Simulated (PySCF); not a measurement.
# NMR shielding calculation, with input and output: C$_{7}$H$_{11}$N

The run: NMR shielding calculation of C$_{7}$H$_{11}$N. Method and program: GIAO PBE0/IGLO-II NMR shielding, non-relativistic, gas phase (PySCF 2.14.0).

The geometry comes from this level: GFN2-xTB. It belongs to a series of runs on one base structure; here: PBE0/IGLO-II; conv 1e-06; guess atom. Figures and captions count atoms from 1; the log counts them from 0 in places.

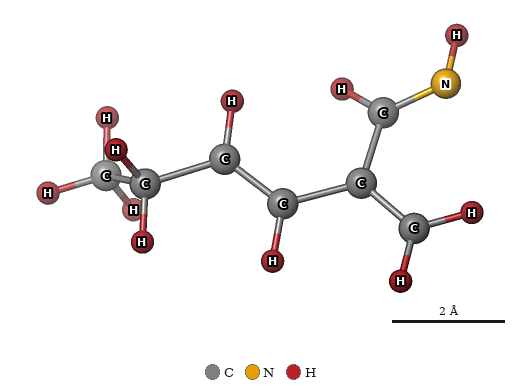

Figure 1. The structure (ball-and-stick view, seen at a tilt).

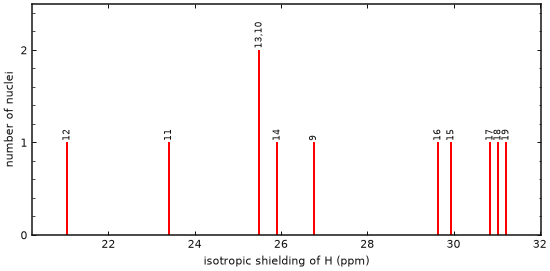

Figure 2. Isotropic shieldings of the hydrogen nuclei in this fixed geometry, labelled by atom number; shielding grows to the right, so chemical shift grows to the left. The least shielded is H12 (21.0 ppm), the most shielded H19 (31.2 ppm).

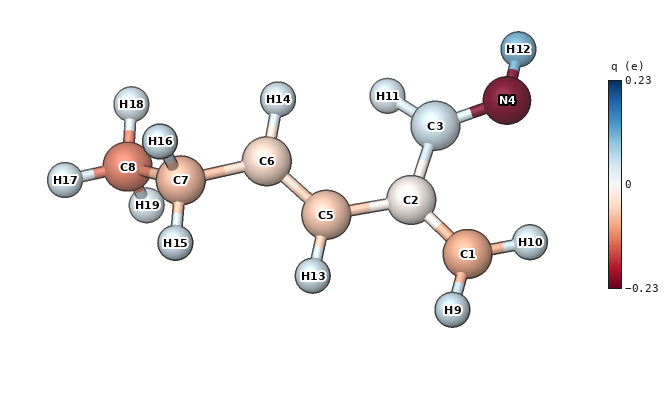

Figure 3. Hirshfeld charges, as the colour of each atom (ball-and-stick view, seen at a tilt; atoms are numbered from 1 in the order of the input). By element: C −0.12 to +0.05, N −0.22 and H +0.04 to +0.11 e.

The input and output of the run follow.

Input
```
{"job": {"kind": "nmr", "xc": "PBE0", "basis": "IGLO-II", "pop": true, "scf": {"conv": 1e-06, "guess": "atom"}}, "charge": 0, "multiplicity": 1}
C     -2.300834    -1.660386     0.961017
C     -1.560538    -0.611733     0.577977
C     -2.147899     0.732406     0.606909
N     -3.397671     0.891819     0.602246
C     -0.173366    -0.783500     0.165366
C      0.587723     0.109439    -0.462305
C      2.004662    -0.135325    -0.866294
C      2.952218     0.836377    -0.160532
H     -1.904223    -2.661648     0.974353
H     -3.323486    -1.520301     1.261653
H     -1.423194     1.556945     0.651374
H     -3.714225     1.857908     0.645530
H      0.238179    -1.764186     0.373201
H      0.206589     1.090463    -0.712776
H      2.288319    -1.162639    -0.629488
H      2.096811     0.002765    -1.947831
H      3.979194     0.657005    -0.469920
H      2.694526     1.865758    -0.401007
H      2.887413     0.708082     0.917864
```

The first line tells a small driver script what to run in PySCF; the rest is the geometry in Å.

Run as:
```bash
OMP_NUM_THREADS=1 python <driver script> task.json out
```

Log
```
final grid: 148544 points
cycle   1  E = -327.2552331431  dE =  2.482e+00  |g| = 1.395e+00  |ddm| = 3.547e+00
cycle   2  E = -327.1217957098  dE =  1.334e-01  |g| = 1.540e+00  |ddm| = 3.114e+00
cycle   3  E = -327.7210786302  dE = -5.993e-01  |g| = 2.786e-01  |ddm| = 2.278e+00
cycle   4  E = -327.7370019631  dE = -1.592e-02  |g| = 1.095e-01  |ddm| = 2.713e-01
cycle   5  E = -327.7398380067  dE = -2.836e-03  |g| = 2.190e-02  |ddm| = 8.977e-02
cycle   6  E = -327.7399305498  dE = -9.254e-05  |g| = 9.593e-03  |ddm| = 2.094e-02
cycle   7  E = -327.7399516403  dE = -2.109e-05  |g| = 2.205e-03  |ddm| = 7.597e-03
cycle   8  E = -327.7399527793  dE = -1.139e-06  |g| = 6.677e-04  |ddm| = 2.273e-03
cycle   9  E = -327.7399528727  dE = -9.340e-08  |g| = 2.456e-04  |ddm| = 6.834e-04
converged SCF energy = -327.7399528727

GIAO shielding tensors (ppm)
atom      isotropic    diamagn.    paramagn.     s11        s22        s33       span
  0 C       61.961     253.114    -191.153    -35.033     56.184    164.732    199.765
  1 C       40.507     249.134    -208.627    -69.285     34.830    155.977    225.262
  2 C       20.033     253.238    -233.205    -89.611     18.236    131.473    221.083
  3 N      -85.967     311.975    -397.942   -433.668    -68.425    244.192    677.860
  4 C       52.049     254.034    -201.985    -48.599     72.249    132.496    181.096
  5 C       49.644     255.988    -206.344    -54.396     46.556    156.772    211.168
  6 C      155.838     242.141     -86.303    144.441    151.148    171.926     27.485
  7 C      171.662     242.251     -70.588    160.568    165.785    188.635     28.067
  8 H       26.755      32.106      -5.351     24.142     26.007     30.115      5.973
  9 H       25.515      30.583      -5.069     23.159     24.756     28.630      5.471
 10 H       23.395      33.682     -10.287     20.686     21.064     28.435      7.749
 11 H       21.039      30.623      -9.584     12.105     25.039     25.974     13.869
 12 H       25.475      34.821      -9.346     22.335     23.603     30.485      8.150
 13 H       25.912      35.210      -9.299     23.234     24.590     29.912      6.678
 14 H       29.939      31.494      -1.555     25.774     29.723     34.320      8.546
 15 H       29.638      30.340      -0.702     25.542     28.457     34.915      9.373
 16 H       30.846      28.358       2.488     26.558     28.216     37.764     11.206
 17 H       31.031      29.665       1.365     27.185     29.340     36.567      9.382
 18 H       31.217      29.658       1.559     27.483     29.798     36.369      8.886
```

Key numbers

| quantity | value |
| --- | --- |
| outcome | converged |
| total energy | −327.739953 hartree |
| HOMO | −6.53 eV |
| LUMO | −1.31 eV |
| dipole moment | 2.06 D |
| isotropic shielding, C | 20.0 to 171.7 ppm |
| isotropic shielding, N | −86.0 ppm |
| isotropic shielding, H | 21.0 to 31.2 ppm |
| hardware | 1 CPU thread, shared host |
| wall time | 31 s |
| peak memory | 0.95 GiB |

Notes

Settings chosen away from the usual ones: PBE0/IGLO-II; conv 1e-06; guess atom.

Hardware: one thread of Intel Xeon 6975P-C. The machine was shared with other jobs.
